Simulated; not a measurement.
**C2H4BrNSn: single point in a Gaussian basis, by script**

Aim: a single point in a Gaussian basis, for C2H4BrNSn, run from a script.

Computed with the Python package of the program. Level of theory: r2SCAN0/def2-SVPD.

## Step 1: The structure

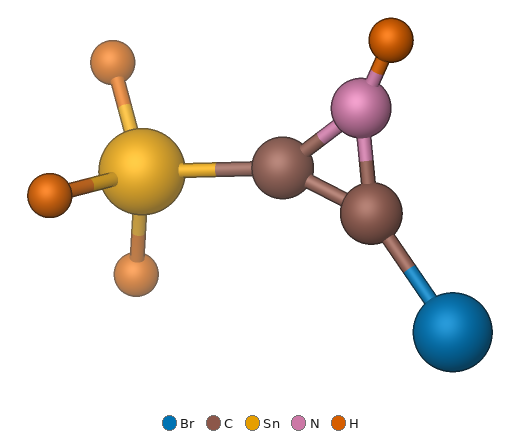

The starting structure, viewed from a chosen angle; bromine blue, carbon brown, tin amber, nitrogen pink, hydrogen orange.

The script holds or builds the structure itself.

## Step 2: The code

The input, c2h4brnsn_energy.py:

```python
"""Single point of C2H4BrNSn."""

import sys

import dft as az
from ase import Atoms
import numpy as np

atoms = Atoms(["Br", "C", "C", "Sn", "N", "H", "H", "H", "H"], positions=[
    [0.0796, -1.5986, 3.0553],
    [0.6019, -0.57, 1.5174],
    [0.3061, -0.0429, 0.2651],
    [-0.9447, 0.2852, -1.3147],
    [1.5981, 0.1618, 0.8392],
    [-1.9237, 1.7597, -1.0178],
    [-0.1042, 0.4253, -2.8087],
    [-2.0826, -1.0646, -1.4192],
    [2.558, 0.598, 0.8664],
])
molecule = az.Crystal.molecule_from_ase(atoms)

setup = (
    molecule.calculation()
    .basis(gaussian="def2-SVPD")
    .functional("r2scan0")
    .forces()
)
try:
    rep = setup.run(threads=1).report
except az.DftError as error:
    sys.exit(f"{type(error).__name__}: {error}")

print("reference energy %16.6f eV" % rep["reference_energy_ev"])
print("total energy     %16.6f eV" % rep["free_energy_ev"])
print("occupied orbitals outside the frozen core (up, down):", rep["n_occupied"], " frozen:", rep["n_frozen"], " virtual:", rep["n_virtual"])

symbols = [site.symbol for site in molecule.cartesian_sites]
forces = np.array(rep["forces_ev_ang"])
print("largest force", round(float(np.linalg.norm(forces, axis=1).max()), 4), "eV/A, rms", round(float(np.sqrt((forces ** 2).mean())), 4))

charges = rep["charge_distribution"]
print("dipole moment", round(4.803205 * float(np.linalg.norm(charges["dipole_moment_e_ang"])), 3), "D")
print("Mulliken:", [(s, round(q, 3)) for s, q in zip(symbols, charges["mulliken_charges_e"])])
```

## Step 3: The calls as engine input

The package turns the script's settings into the engine's input:

```yaml
crystal:
  periodic: [false, false, false]
  atoms:
    - { symbol: Br, position_ang: [0.0796, -1.5986, 3.0553] }
    - { symbol: C, position_ang: [0.6019, -0.57, 1.5174] }
    - { symbol: C, position_ang: [0.3061, -0.0429, 0.2651] }
    - { symbol: Sn, position_ang: [-0.9447, 0.2852, -1.3147] }
    - { symbol: "N", position_ang: [1.5981, 0.1618, 0.8392] }
    - { symbol: H, position_ang: [-1.9237, 1.7597, -1.0178] }
    - { symbol: H, position_ang: [-0.1042, 0.4253, -2.8087] }
    - { symbol: H, position_ang: [-2.0826, -1.0646, -1.4192] }
    - { symbol: H, position_ang: [2.558, 0.598, 0.8664] }
basis:
  gaussian:
    orbitals: def2-SVPD
hamiltonian:
  xc: r2scan0
output:
  forces: true
```

## Step 4: The run

On the command line:

```
$ python c2h4brnsn_energy.py
```

Standard output:

```text
reference energy    -79487.580311 eV
total energy        -79487.580311 eV
occupied orbitals outside the frozen core (up, down): [40, 40]  frozen: 0  virtual: [125, 125]
largest force 5.385 eV/A, rms 1.7732
dipole moment 0.769 D
Mulliken: [('Br', -0.284), ('C', 0.623), ('C', 0.266), ('Sn', 0.068), ('N', -0.222), ('H', -0.071), ('H', -0.044), ('H', -0.058), ('H', -0.278)]
```

It took 22 s on 1 thread of Arm Neoverse V2, shared host; peak memory 0.58 GiB.

Lines on the test bed's own set-up are left out of the output.

A comment line of the script is reworded here; the code is as run.

## Step 5: Size and end state of the run

The report of the run holds:

```tsv
item	value
SCF cycles in all	20
orbitals	165
total energy (eV)	-79487.58031
```

## Step 6: What came out

| quantity | value |
| --- | --- |
| total energy | -79487.5803 eV |
| largest force | 5.385 eV/Å |
| dipole moment | 0.77 D |

What this shows: Forces reach 5.39 eV/Å, so the atoms aren't at rest. What to keep in mind:
- The geometry is a force-field or estimated start, not a minimum of this method, and the basis set is short of its limit.
- def2 sets replace the cores of elements past krypton by effective core potentials.
- Mulliken charges are unreliable in a basis with diffuse functions.
